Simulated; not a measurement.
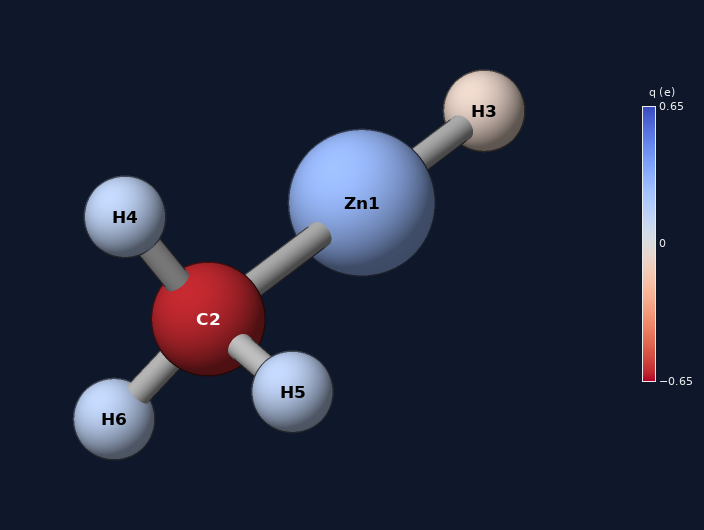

Atoms are coloured by their Mulliken charges. The geometry was computed by an optimisation with PBE0-D4/def2-TZVP. Level of theory: RKS PBE0-D4/def2-TZVP.

Question: Which atom carries the highest charge (most positive or least negative)?

Answer: Zn1 (0.27 e).

Question: And the lowest?

Answer: C2 (−0.61 e).

List the Mulliken charges.

| atom | value (e) |
| --- | --- |
| Zn1 | 0.27 |
| C2 | −0.61 |
| H3 | −0.07 |
| H4 | 0.13 |
| H5 | 0.13 |
| H6 | 0.13 |

Mulliken values depend strongly on the basis set and can even reverse the polarity of a bond.

Run time: the PBE0-D4/def2-TZVP vibrational analysis behind this (6 atoms in its input) needed 41 s of wall time on 4 threads of Intel Xeon at 2.5 GHz. The host was shared with other jobs. The program was a development build.
